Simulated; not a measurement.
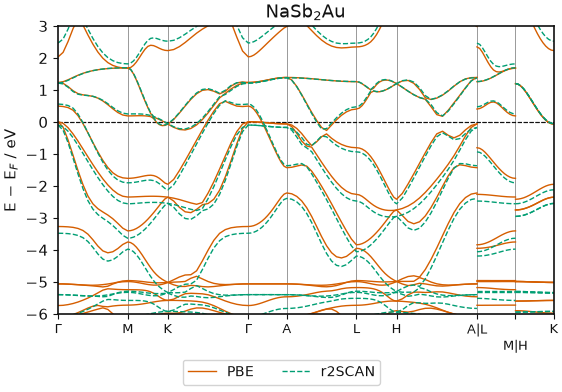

Band structures of NaSb2Au, space group P-3m1, 4 atoms in the cell, by two methods on the same cell. Each is counted from its own Fermi level.

> How do the methods compare?

Both give a metal. The 5 bands that come within 1 eV of the Fermi level differ by 0.10 eV on average and by 0.23 eV at most (at M).

Settings. PBE: DFT PBE, scalar-relativistic, plane waves, PAW, no spin polarisation, 12×12×8 k mesh, 420 eV cutoff. r2SCAN: DFT r2SCAN, scalar-relativistic, plane waves, PAW, no spin polarisation, 12×12×8 k mesh, 500 eV cutoff, Gaussian smearing of 0.1 eV.

The structure is an invented one, so it need not be a known or stable phase. Spin-orbit coupling is left out, which matters for Au.

Timing: of two timed runs behind this (inputs of 4 atoms), the shorter took 61 s of wall time and the longer 98 s, on one thread of Intel Xeon 6975P-C (Granite Rapids). The hosts were shared, and the program was a development build.
